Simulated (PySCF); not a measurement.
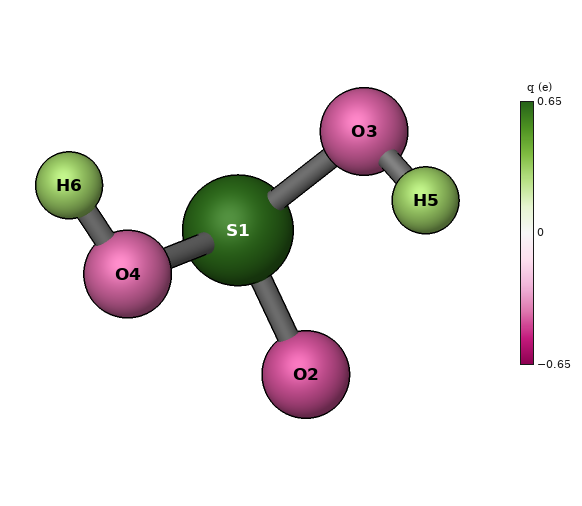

Atoms are coloured by their Mulliken charges. Computed geometry: PBE0/def2-TZVP optimisation. Level of theory: RKS-based PBE0, S def2-TZVP, O def2-TZVP, H def2-TZVP; non-relativistic; density fitting (PySCF 2.14.0).

### Which atom carries the highest charge (most positive or least negative)?

S1 (0.63 e).

### And the lowest?

O2 (−0.44 e).

Give the Mulliken charges atom by atom.

```csv
atom,value (e)
S1,0.63
O2,−0.44
O3,−0.42
O4,−0.41
H5,0.32
H6,0.32
```

Mulliken values depend strongly on the basis set and can even reverse the polarity of a bond.

Time and hardware: the PySCF run behind this (6 atoms in its input) needed 92 s (wall time) on 4 threads of Arm Neoverse V2. The host was shared with other jobs, which can slow a run.
